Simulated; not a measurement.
**Palladium, omega (AlB2-type) under BLYP: structure, energy and stiffness**

What does BLYP give for palladium in the omega (AlB2-type) structure? We relax it, solve it on a dense k-mesh, then scale the cell to 7 volumes from 88 to 112 % of the relaxed one and try a fit of the equation of state. The start is ferromagnetic. The k-meshes are 8×8×12 for the relaxation; 11×11×15 for the dense run; 9×9×13 for the volumes.

Computed with an electronic-structure code (DFT BLYP, plane waves (420 eV) with PAW, scalar-relativistic; PBE-made PAW files, unless a step says otherwise).

**1. Starting point**

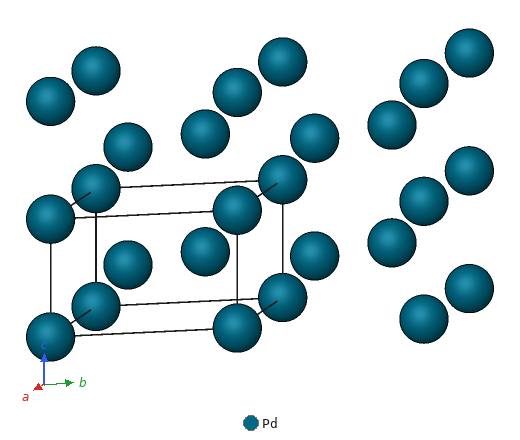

The structure, seen slightly off an axis (palladium blue). 1×2×2 cells are drawn. Any atoms on the faces are drawn again on the opposite ones.

As a file:

```
Pd
1.0
     4.36466    0.00000    0.00000
    -2.18233    3.77991    0.00000
     0.00000    0.00000    2.67554
Pd
3
Direct
  0.00000 0.00000 0.00000
  0.33333 0.66667 0.50000
  0.66667 0.33333 0.50000
```

Starting moments (μB): +0.5 ×3.

**2. Geometry optimisation**

Contents of input.yaml:

```yaml
crystal:
  lattice:
    - [4.3646624039, 0.0, 0.0]
    - [-2.182331202, 3.7799085207, 0.0]
    - [0.0, 0.0, 2.6755380536]
  atoms:
    - { symbol: Pd, position: [0.0, 0.0, 0.0], spin: 0.5 }
    - { symbol: Pd, position: [0.3333333333, 0.6666666667, 0.5], spin: 0.5 }
    - { symbol: Pd, position: [0.6666666667, 0.3333333333, 0.5], spin: 0.5 }
hamiltonian:
  xc: blyp
  pseudopotentials:
    kind: paw
    paw:
      Pd: "pseudopotentials/Pd.paw"
basis:
  ecutwfc: 420
  fft_grid_basis: typed
kpoints:
  mp_grid: { grid: [8, 8, 12], shift: [0, 0, 0] }
magnetization:
  spin_polarized: true
scf:
  occupations: { method: fermi_dirac, width: 0.05 }
relax:
  max_steps: 60
  f_tol: 0.01
  cell: {}
output:
  write_density: true
  write_potential: true
  elf: true
  volumetric_format: npy
```

Standard output:

```text
Warning: RAYON_NUM_THREADS=2 ignored (pool sized by the plan → 2); use --threads N
Engine: dft, x86_64-unknown-linux-gnu
Pseudopotentials: kind: paw
Pseudopotential: Pd, paw, valence charge 18, recommended cutoff 420 eV (normal), <dir>
Functional definition: BLYP
  parameter beta = 0.0042
  parameter a = 0.04918
  parameter b = 0.132
  parameter c = 0.2533
  parameter d = 0.349
  exchange = b88_x(beta = beta)
  correlation = lyp_c(a = a, b = b, c = c, d = d)
Crystal: 3 atoms, lattice volume = 44.141 Å³
Basis set: ecut = 420 eV, 903 PW (Γ), exchange–correlation on 60×60×36 points (8 copies of the dense FFT grid, shifted against one another)
Bands: 34, of which v1, the nominal top of the filled ones, is band 27 counted from 1 (26 counted from 0)
Symmetry: 24 space group operations
Space group: P6/mmm (ITA 191), of the structure as read, at distance tolerance 3.5e-5 Å
Magnetic group: BNS 191.233 (UNI 1463), of the structure as read, at distance tolerance 3.5e-5 Å
k-points: 70 of 768
Non-local potential: Pd, projectors of the file, l = 0: 2, l = 1: 2, l = 2: 2, l = 3: 1
PAW form: soft (Blöchl's): semilocal exchange-correlation on the pseudo side does not see the compensation charge
PAW frozen core: Pd, regenerated for the run's functional, and the local potential with it (the file was generated under x = pbe(κ = 0.804, μ = 0.2195149727645171), c = pbe(β = 0.06672455060314922))
PAW one-centre angular grid: Pd, 590 points (default); XC on 64 Gauss nodes
Initial density: superposition of atomic densities (chi_scale 0.1, normalization cell)
Starting moments: Σ|m| = 1.5 μB on 3 of 3 sites
Initial wavefunctions: pseudopotential atomic-orbital guess
Functional: x = b88, c = lyp
SCF iter   1: F=—  HF=-20964.540117 eV  |F-HF|=—  |Δ(HF+E_count)|=         —  Δρ=8.23e-2 (↑8.23e-2 ↓6.22e-2)  dr2=8.77e0  dr2_m=9.43e-2  M=0.889 μB ∫|m|=0.916 μB  β_m=0.30  ethr=3.10e-3  ⟨swp⟩=6.0  Hψ=18697  notcnv=0  defer=6
preconditioner: auto → none  [metal: Δε(μ)=0.003 eV  Ē_g=9.923 eV  σ=0.050 eV  W_gap=0.01  n_scr=8 (ndim 8)  ℏωp=30.6 eV  f_vac=0.000  D(μ)=4.82/eV (n_scr^D=68)  sad-step TF]
SCF iter   2: F=—  HF=-20962.933786 eV  |F-HF|=—  |Δ(HF+E_count)|=    1.61e0  Δρ=4.91e-2 (↑4.91e-2 ↓3.63e-2)  dr2=2.94e0  dr2_m=5.07e-2  M=0.853 μB ∫|m|=0.888 μB  β_m=0.30  ethr=3.10e-3  ⟨swp⟩=2.1  Hψ=8389  notcnv=0  defer=163
SCF iter   3: F=—  HF=-20962.162216 eV  |F-HF|=—  |Δ(HF+E_count)|=   7.72e-1  Δρ=2.27e-2 (↑1.72e-2 ↓2.27e-2)  dr2=4.75e-1  dr2_m=5.75e-2  M=0.670 μB ∫|m|=0.713 μB  β_m=0.30  ethr=3.10e-3  ⟨swp⟩=2.1  Hψ=7617  notcnv=0  defer=163
SCF iter   4: F=—  HF=-20962.144023 eV  |F-HF|=—  |Δ(HF+E_count)|=   1.82e-2  Δρ=1.77e-2 (↑1.14e-2 ↓1.77e-2)  dr2=2.96e-1  dr2_m=1.79e-2  M=0.775 μB ∫|m|=0.808 μB  β_m=0.30  ethr=8.80e-4  ⟨swp⟩=2.0  Hψ=6564  notcnv=0  defer=180
SCF iter   5: F=—  HF=-20962.132153 eV  |F-HF|=—  |Δ(HF+E_count)|=   1.19e-2  Δρ=7.25e-3 (↑7.25e-3 ↓7.01e-3)  dr2=1.61e-2  dr2_m=1.80e-2  M=0.668 μB ∫|m|=0.705 μB  β_m=0.30  ethr=5.48e-4  ⟨swp⟩=2.2  Hψ=6099  notcnv=0  defer=181
SCF iter   6: F=—  HF=-20962.134060 eV  |F-HF|=—  |Δ(HF+E_count)|=   1.91e-3  Δρ=5.34e-3 (↑5.27e-3 ↓5.34e-3)  dr2=2.50e-4  dr2_m=1.12e-2  M=0.647 μB ∫|m|=0.683 μB  β_m=0.30  ethr=2.98e-5  ⟨swp⟩=1.0  Hψ=4746  notcnv=0  defer=181
SCF iter   7: F=—  HF=-20962.136553 eV  |F-HF|=—  |Δ(HF+E_count)|=   2.49e-3  Δρ=4.47e-3 (↑4.36e-3 ↓4.47e-3)  dr2=1.39e-4  dr2_m=7.86e-3  M=0.619 μB ∫|m|=0.654 μB  β_m=0.30  ethr=4.63e-7  ⟨swp⟩=2.0  Hψ=8298  notcnv=0  defer=181
Mixer restart at iter 7: flushing history
spin-set hold released at iteration 7 (site moments contracting): the magnetisation degrees of freedom join the quasi-Newton model from the next iteration; the mixer history was flushed
SCF iter   8: F=—  HF=-20962.137661 eV  |F-HF|=—  |Δ(HF+E_count)|=   1.11e-3  Δρ=4.01e-3 (↑4.01e-3 ↓3.99e-3)  dr2=1.00e-3  dr2_m=6.35e-3  M=0.584 μB ∫|m|=0.618 μB  β_m=0.65  ethr=2.57e-7  ⟨swp⟩=2.0  Hψ=6524  notcnv=0  defer=181
SCF iter   9: F=—  HF=-20962.141602 eV  |F-HF|=—  |Δ(HF+E_count)|=   3.94e-3  Δρ=4.78e-3 (↑3.67e-3 ↓4.78e-3)  dr2=3.14e-2  dr2_m=3.00e-3  M=0.544 μB ∫|m|=0.575 μB  β_m=0.09  ethr=2.57e-7  ⟨swp⟩=3.0  Hψ=9290  notcnv=0  defer=180  recentre
SCF iter  10: F=—  HF=-20962.138550 eV  |F-HF|=—  |Δ(HF+E_count)|=   3.05e-3  Δρ=3.38e-3 (↑3.35e-3 ↓3.38e-3)  dr2=5.96e-6  dr2_m=4.57e-3  M=0.555 μB ∫|m|=0.587 μB  β_m=0.28  ethr=2.57e-7  ⟨swp⟩=2.5  Hψ=8754  notcnv=0  defer=180
SCF iter  11: F=—  HF=-20962.141285 eV  |F-HF|=—  |Δ(HF+E_count)|=   2.73e-3  Δρ=1.71e-3 (↑1.71e-3 ↓1.65e-3)  dr2=1.09e-4  dr2_m=1.12e-3  M=0.409 μB ∫|m|=0.432 μB  β_m=0.71  ethr=1.10e-8  ⟨swp⟩=3.0  Hψ=10788  notcnv=0  defer=180
SCF iter  12: F=—  HF=-20962.142654 eV  |F-HF|=—  |Δ(HF+E_count)|=   1.37e-3  Δρ=8.03e-4 (↑7.90e-4 ↓8.03e-4)  dr2=2.12e-5  dr2_m=2.48e-4  M=0.234 μB ∫|m|=0.247 μB  β_m=0.82  ethr=1.10e-8  ⟨swp⟩=3.0  Hψ=10626  notcnv=0  defer=180
SCF iter  13: F=—  HF=-20962.143215 eV  |F-HF|=—  |Δ(HF+E_count)|=   5.61e-4  Δρ=3.20e-4 (↑3.20e-4 ↓2.11e-4)  dr2=6.36e-5  dr2_m=1.05e-5  M=0.015 μB ∫|m|=0.015 μB  β_m=0.84  ethr=1.10e-8  ⟨swp⟩=3.1  Hψ=11036  notcnv=0  defer=180
SCF iter  14: F=—  HF=-20962.143532 eV  |F-HF|=—  |Δ(HF+E_count)|=   3.17e-4  Δρ=2.75e-4 (↑2.75e-4 ↓1.40e-4)  dr2=5.01e-5  dr2_m=5.54e-6  M=-0.041 μB ∫|m|=0.044 μB  β_m=0.67  ethr=1.10e-8  ⟨swp⟩=2.6  Hψ=9418  notcnv=0  defer=180
SCF iter  15: F=—  HF=-20962.143527 eV  |F-HF|=—  |Δ(HF+E_count)|=   4.71e-6  Δρ=1.04e-4 (↑7.06e-5 ↓1.04e-4)  dr2=3.86e-6  dr2_m=2.46e-6  M=-0.027 μB ∫|m|=0.028 μB  β_m=0.70  ethr=1.10e-8  ⟨swp⟩=2.0  Hψ=8447  notcnv=0  defer=180
SCF iter  16: F=—  HF=-20962.143534 eV  |F-HF|=—  |Δ(HF+E_count)|=   6.45e-6  Δρ=3.66e-5 (↑3.66e-5 ↓3.64e-5)  dr2=1.02e-6  dr2_m=2.96e-7  M=-0.004 μB ∫|m|=0.004 μB  β_m=0.85  ethr=7.15e-9  ⟨swp⟩=2.0  Hψ=8345  notcnv=0  defer=180
SCF iter  17: F=—  HF=-20962.143534 eV  |F-HF|=—  |Δ(HF+E_count)|=   1.23e-7  Δρ=1.60e-5 (↑1.48e-5 ↓1.60e-5)  dr2=9.48e-9  dr2_m=9.40e-8  M=0.001 μB ∫|m|=0.001 μB  β_m=0.92  ethr=1.85e-10  ⟨swp⟩=5.4  Hψ=26609  notcnv=0
SCF iter  18: F=—  HF=-20962.143534 eV  |F-HF|=—  |Δ(HF+E_count)|=   1.73e-7  Δρ=2.73e-5 (↑1.94e-5 ↓2.73e-5)  dr2=1.48e-6  dr2_m=7.87e-9  M=0.000 μB ∫|m|=0.000 μB  β_m=0.92  ethr=1.76e-11  ⟨swp⟩=6.9  Hψ=23992  notcnv=0
SCF iter  19: F=—  HF=-20962.143534 eV  |F-HF|=—  |Δ(HF+E_count)|=   1.01e-7  Δρ=1.22e-5 (↑1.22e-5 ↓8.48e-6)  dr2=2.73e-7  dr2_m=5.86e-9  M=0.001 μB ∫|m|=0.001 μB  β_m=0.77  ethr=1.76e-11  ⟨swp⟩=2.9  Hψ=9061  notcnv=0  defer=181
SCF iter  20: F=—  HF=-20962.143534 eV  |F-HF|=—  |Δ(HF+E_count)|=   6.74e-9  Δρ=3.27e-6 (↑3.27e-6 ↓1.94e-6)  dr2=1.59e-8  dr2_m=6.49e-10  M=0.000 μB ∫|m|=0.000 μB  β_m=0.75  ethr=1.76e-11  ⟨swp⟩=4.5  Hψ=24773  notcnv=0
SCF iter  21: F=-20962.143534 eV  HF=-20962.143534 eV  |F-HF|=9.09e-11  |Δ(HF+E_count)|=  2.00e-10  Δρ=4.28e-7 (↑4.28e-7 ↓2.52e-7)  dr2=1.10e-10  dr2_m=2.87e-11  M=0.000 μB ∫|m|=0.000 μB  ethr=1.76e-11  ⟨swp⟩=6.0  Hψ=21935  notcnv=0
WARN: the starting moments were not kept: the SCF closed with an absolute magnetisation of 2.3e-5 μB, where they sum to 1.5 μB in size (3 sites). That is at most 0.1 of that sum. Measured as dr2_m measures the in/out step, that magnetisation stands 1.5e-10 eV from none, at or under the dr2_threshold of 1.0e-7 eV: it is no larger than a step whose dr2_m would equal this threshold. The system may hold no moment; this SCF shows only that its start led to no more than that. To try another start: raise the starting moments (crystal.atoms[].spin, magnetization.per_species, magnetization.initial_magnetization, or on a non-collinear deck that types none of these the spinor_matrix: blocks that start its atoms; where the total moment is fixed, keep their sum and leave initial_magnetization as it is; typed ones take the place of any that the run laid by itself, positive ones on a crystal's lanthanoids without a Hubbard term where scf.initial_density.shell_occupations: [] is typed) or, if the notice of its spin-set hold's release reads "site moments contracting" or "site moments show no strong build", lengthen the hold (scf.mixing.spin_hold: { on: { confirm: 4 } }). Each may lead to a state that holds a moment. A second SCF, from the converged charge density, with the starting moments and any scf.initial_density.shell_occupations laid on it anew, would have followed, and was not run: the deck does not ask for one (magnetization.retry_lost_moments is false, the default). To let it run, set magnetization.retry_lost_moments: true and run the deck again, where that key's refused combinations let it; where memory then withholds it, that run's warning says so.
SCF 1 converged in 21 iterations: F = -20962.143534 eV  dr2 = 1.10e-10
relax step   1: F+E_penalty+E_count = -20962.14353383 eV  Δ(F+E_penalty+E_count) = +0.000e0 eV  max|allowed force component| = 1.141e-16 eV/Å  Δτ_max = 0.0000 Å  P = +23.307 GPa  Ω = 44.141 Å³  (21 SCF iters, dr2 threshold 1.00e-7 eV, accepted)
[... from here on, the SCF cycles and remarks between the steps are left out ...]
relax step   2: F+E_penalty+E_count = -20962.54256203 eV  Δ(F+E_penalty+E_count) = -3.990e-1 eV  max|allowed force component| = 3.547e-17 eV/Å  Δτ_max = 0.0000 Å  P = +0.256 GPa  Ω = 49.984 Å³  energy of the carried Pulay correction = -2.144e-3 eV  (15 SCF iters, dr2 threshold 3.00e-7 eV, accepted)
relax step   3: F+E_penalty+E_count = -20962.54710244 eV  Δ(F+E_penalty+E_count) = -4.540e-3 eV  max|allowed force component| = 4.163e-17 eV/Å  Δτ_max = 0.0000 Å  P = +0.020 GPa  Ω = 50.058 Å³  energy of the carried Pulay correction = -2.177e-3 eV  (11 SCF iters, dr2 threshold 3.00e-7 eV, accepted)
relax step   4: F+E_penalty+E_count = -20962.54862649 eV  Δ(F+E_penalty+E_count) = -1.524e-3 eV  max|allowed force component| = 1.850e-17 eV/Å  Δτ_max = 0.0000 Å  P = -0.012 GPa  Ω = 50.067 Å³  energy of the carried Pulay correction = -2.186e-3 eV  (11 SCF iters, dr2 threshold 3.00e-7 eV, accepted)
relax step   5: F+E_penalty+E_count = -20962.55136168 eV  Δ(F+E_penalty+E_count) = -2.735e-3 eV  max|allowed force component| = 2.930e-17 eV/Å  Δτ_max = 0.0000 Å  P = +0.086 GPa  Ω = 50.067 Å³  stress off target by 1.30e-1 GPa  SCF on the basis re-selected at this cell (its energy is not comparable with the rows above)  (9 SCF iters)
relax step   6: F+E_penalty+E_count = -20962.55136876 eV  Δ(F+E_penalty+E_count) = -7.084e-6 eV  max|allowed force component| = 6.014e-17 eV/Å  Δτ_max = 0.0000 Å  P = +0.000 GPa  Ω = 50.102 Å³  energy of the carried Pulay correction = -1.128e-5 eV  (10 SCF iters, accepted)
relax step   7: F+E_penalty+E_count = -20962.55138461 eV  Δ(F+E_penalty+E_count) = -1.585e-5 eV  max|allowed force component| = 6.785e-17 eV/Å  Δτ_max = 0.0000 Å  P = -0.001 GPa  Ω = 50.102 Å³  stress off target by 2.71e-3 GPa  SCF on the basis re-selected at this cell (its energy is not comparable with the rows above)  (5 SCF iters)
basis re-selected at this cell: Δ(F+E_penalty+E_count) = -1.585e-5 eV, ΔP = -0.001 GPa vs the last step (what re-selecting the basis moved, of the pressure what is left beyond the Pulay correction that the steps carried, after the strain that the cell walked since its last selection, with what the two solves' SCF thresholds leave and, on support functions, any second-order correction that the steps lacked; it is no measure of the basis error at this ecutwfc). This SCF's stress stands 2.71e-3 GPa from its target on what of the cell is left free (relax.cell.stress_tol is 5.00e-2 GPa) and its largest allowed force component is 6.78e-17 eV/Å (relax.f_tol is 1.00e-2 eV/Å): within both
SCF converged after 5 iterations
Magnetization: -0.0001 μB (27.0000 up, 27.0000 down)
Absolute magnetization: 0.0001 μB (∫|ρ↑−ρ↓|, with the PAW one-centre terms)
Spin contamination: 0.0000 ħ² per cell (⟨S²⟩ above its minimum at these occupations)
Per-site moments (μB) at R_I (Å): [(-2.5063771339545828e-5, 1.1238738597845275), (-1.5443642376301526e-5, 1.0974313789513814), (-1.5443642376435117e-5, 1.0974313789513814)]
Free energy (F): -20962.551385 eV
Harris-Foulkes:  -20962.551385 eV  (|F-HF|=7.28e-12)
Internal energy: -20962.496451 eV  (E = F + TS)
E sigma→0 (E₀):  -20962.523918 eV
Entropy (-TS):   -0.054934 eV (-18.311 meV/atom)
Fermi energy:    17.172051 eV
--- Per-component energies (eV) ---
  E_band       = -527.379554
  E_kinetic    = 1539.683375
  E_local      = -5797.722203  (includes V_loc(G=0)·N_el)
  E_nonlocal   = 648.636007
  E_hartree    = 2342.674752
  E_xc         = -495.879253
  E_vxc        = -620.817757  (∫ρ·V_xc dr)
  E_paw        = -11304.544702  (= ΣΔE_a)
  E_vpaw       = -982.508850  (= ΣTr[D̂ρ^β])
  E_aug_tail   = 0.000607  (compensation charges beyond the density's cutoff)
  E_ewald      = -7895.605516
  E_core_change = 0.260483  (= ΣΔE_core)
  E_smearing   = -0.054934  (= −TS)
  E_closure    = -0.000000  (closes the sum)
  Σ components = -20962.551385   (vs F -20962.551385, Δ=0.00e0)
--- Forces (eV/Å), atoms counted from 1 ---
  atom   1  Pd     0.00000000    -0.00000000     0.00000000
  atom   2  Pd     0.00000000    -0.00000000     0.00000000
  atom   3  Pd    -0.00000000     0.00000000     0.00000000
  max |Σ_I F_I| component: 4.63e-18 eV/Å
--- Stress (GPa, compression-positive) ---
        0.000099      -0.000000       0.000000
       -0.000000       0.000099       0.000000
        0.000000       0.000000      -0.002707
  P = ⅓ Tr σ = -0.0008 GPa (-0.008 kbar)
--- Band table (eV; the first three rows and the last of 140) ---
  k-point 0 ↑: bands = ["-66.6128", "-66.5693", "-66.3327", "-32.4089", "-32.4089", "-32.2260", "-32.2191", "-32.2191", "-32.1839", "-32.0023", "-31.9991", "-31.9991", "11.0810", "12.8569", "14.0498", "14.4363", "14.5315", "14.5315", "14.5939", "14.5939", "15.2443", "15.2443", "15.8579", "15.8579", "15.9985", "15.9985", "17.2739", "17.2739", "24.2875", "24.2875", "24.3293", "24.3293", "24.5096", "24.8006"]
[... 3 lines left out ...]
--- Relaxed structure (5 steps of the walk, 5 accepted, 2 SCFs on fresh bases) ---
  F+E_penalty+E_count = -20962.55138461 eV   max|allowed force component| = 6.785e-17 eV/Å   (the final SCF, on the basis selected at the relaxed cell)
  cell:  # Å, volume = 50.1017 Å³
    - [4.608016742216163, 3.0477200915202504e-11, -3.9642302072753696e-35]
    - [-2.304008371134475, 3.990659559807967, 2.411255611904511e-35]
    - [-4.860146234153538e-35, 0.0, 2.7245426903867336]
  atoms:
    - { symbol: Pd, position: [4.1830596323830754e-35, -5.484390909405781e-35, -1.1872180074638392e-36] }
    - { symbol: Pd, position: [0.33333333333333326, 0.6666666666666666, 0.5] }
    - { symbol: Pd, position: [0.6666666666666665, 0.3333333333333333, 0.5] }
```

Wall time 57 s (2 threads of an x86-64 CPU, shared host); peak memory 0.48 GiB.

The walk, from the log:

| step | energy change (meV/atom) | largest force (eV/Å) | pressure (GPa) | volume (Å³/atom) |
| --- | --- | --- | --- | --- |
| 1 | 0.00 | 0.0000 | 23.31 | 14.714 |
| 2 | -133.01 | 0.0000 | 0.26 | 16.661 |
| 3 | -134.52 | 0.0000 | 0.02 | 16.686 |
| 4 | -135.03 | 0.0000 | -0.01 | 16.689 |
| 5 | -135.94 | 0.0000 | 0.09 | 16.689 |
| 6 | -135.94 | 0.0000 | 0.00 | 16.701 |
| 7 | -135.95 | 0.0000 | 0.00 | 16.701 |

Steps that repeat a cell are solved on a basis chosen anew, so their changes of energy are no gain of the relaxation.

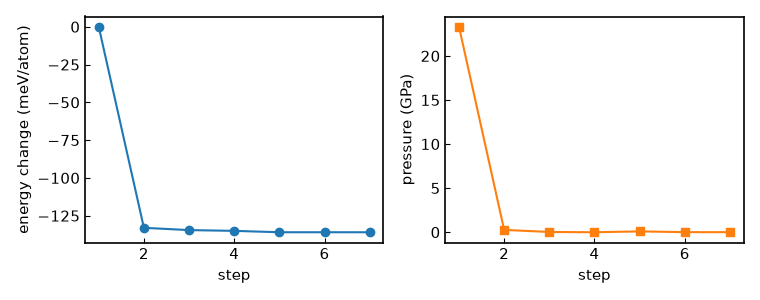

Energy and pressure over the accepted steps.

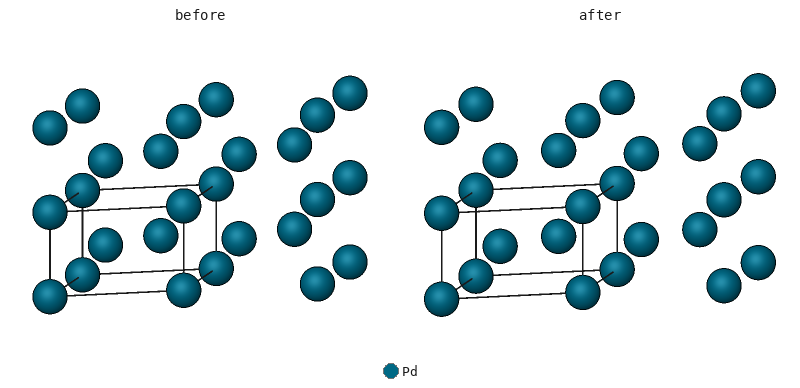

Before and after, at one scale. The cells drawn are those of the first picture.

The cell of the run, before and after:

|  | before | after | change |
| --- | --- | --- | --- |
| a (Å) | 4.365 | 4.608 | +5.6 % |
| b (Å) | 4.365 | 4.608 | +5.6 % |
| c (Å) | 2.676 | 2.725 | +1.8 % |
| volume (Å³/atom) | 14.714 | 16.701 | +13.5 % |
| shortest distance (Å) | 2.520 | 2.660 | +5.6 % |
| space group (spins left aside) | P6/mmm | P6/mmm | same |

**3. Dense single point**

Contents of input.yaml:

```yaml
crystal:
  lattice:
    - [4.6080167422, 0.0, 0.0]
    - [-2.3040083711, 3.9906595598, 0.0]
    - [0.0, 0.0, 2.7245426904]
  atoms:
    - { symbol: Pd, position: [0.0, 1.0, 1.0], spin: 0.5 }
    - { symbol: Pd, position: [0.3333333333, 0.6666666667, 0.5], spin: 0.5 }
    - { symbol: Pd, position: [0.6666666667, 0.3333333333, 0.5], spin: 0.5 }
hamiltonian:
  xc: blyp
  pseudopotentials:
    kind: paw
    paw:
      Pd: "pseudopotentials/Pd.paw"
basis:
  ecutwfc: 420
  fft_grid_basis: typed
kpoints:
  mp_grid: { grid: [11, 11, 15], shift: [0, 0, 0] }
magnetization:
  spin_polarized: true
scf:
  occupations: { method: fermi_dirac, width: 0.05 }
output:
  write_density: true
  write_potential: true
  elf: true
  volumetric_format: npy
```

Standard output, shortened:

```text
Warning: RAYON_NUM_THREADS=2 ignored (pool sized by the plan → 2); use --threads N
[...]
[... 3 set-up lines as earlier in the session ...]
[...]
Crystal: 3 atoms, lattice volume = 50.102 Å³
Basis set: ecut = 420 eV, 963 PW (Γ), exchange–correlation on 64×64×40 points (8 copies of the dense FFT grid, shifted against one another)
Bands: 34, of which v1, the nominal top of the filled ones, is band 27 counted from 1 (26 counted from 0)
[... 1 set-up line as earlier in the session ...]
Space group: P6/mmm (ITA 191), of the structure as read, at distance tolerance 3.7e-5 Å
Magnetic group: BNS 191.233 (UNI 1463), of the structure as read, at distance tolerance 3.7e-5 Å
k-points: 128 of 1815
[...]
Starting moments: Σ|m| = 1.5 μB on 3 of 3 sites
[...]
SCF iter   1: F=—  HF=-20965.251773 eV  |F-HF|=—  |Δ(HF+E_count)|=         —  Δρ=7.93e-2 (↑7.93e-2 ↓6.30e-2)  dr2=1.04e1  dr2_m=6.97e-2  M=1.000 μB ∫|m|=1.033 μB  β_m=0.30  ethr=3.10e-3  ⟨swp⟩=5.9  Hψ=34021  notcnv=0  defer=48
[...]
SCF iter  16: F=-20962.547220 eV  HF=-20962.547220 eV  |F-HF|=3.64e-12  |Δ(HF+E_count)|=  3.75e-10  Δρ=3.04e-7 (↑1.96e-7 ↓3.04e-7)  dr2=2.91e-11  dr2_m=1.93e-11  M=-0.000 μB ∫|m|=0.000 μB  ethr=1.84e-12  ⟨swp⟩=2.1  Hψ=16449  notcnv=0
[...]
WARN: the starting moments were not kept: the SCF closed with an absolute magnetisation of 1.2e-5 μB, where they sum to 1.5 μB in size (3 sites). That is at most 0.1 of that sum. Measured as dr2_m measures the in/out step, that magnetisation stands 5.1e-11 eV from none, at or under the [...]
SCF converged after 16 iterations
Magnetization: -0.0000 μB (27.0000 up, 27.0000 down)
Absolute magnetization: 0.0000 μB (∫|ρ↑−ρ↓|, with the PAW one-centre terms)
Spin contamination: 0.0000 ħ² per cell (⟨S²⟩ above its minimum at these occupations)
Per-site moments (μB) at R_I (Å): [(2.437222102825187e-7, 1.12387385979), (-5.062024558509615e-6, 1.0974313789462662), (-5.062024558504509e-6, 1.0974313789462662)]
Free energy (F): -20962.547220 eV
[...]
E sigma→0 (E₀):  -20962.518397 eV
Entropy (-TS):   -0.057645 eV (-19.215 meV/atom)
Fermi energy:    17.176698 eV
[...]
--- Band table (eV; the first three rows and the last of 256) ---
[...]
```

It took 17 s on 2 threads of an x86-64 CPU, shared host; peak memory 0.57 GiB.

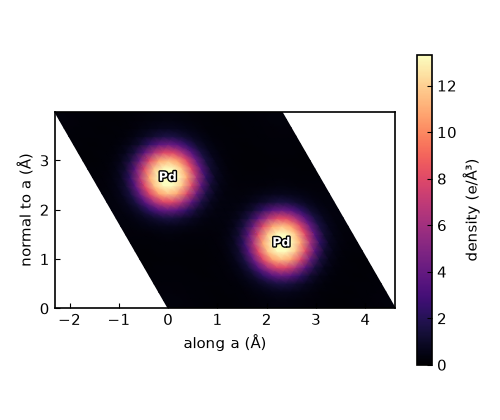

Density in a lattice plane of the grid's cell (edges 4.61 and 4.61 Å, at 0.500 of the third edge), which holds Pd. Only atoms in the plane are labelled. It is the smooth density of the valence electrons, not physical close to the nuclei.

(Continued in part 2 of 2.)
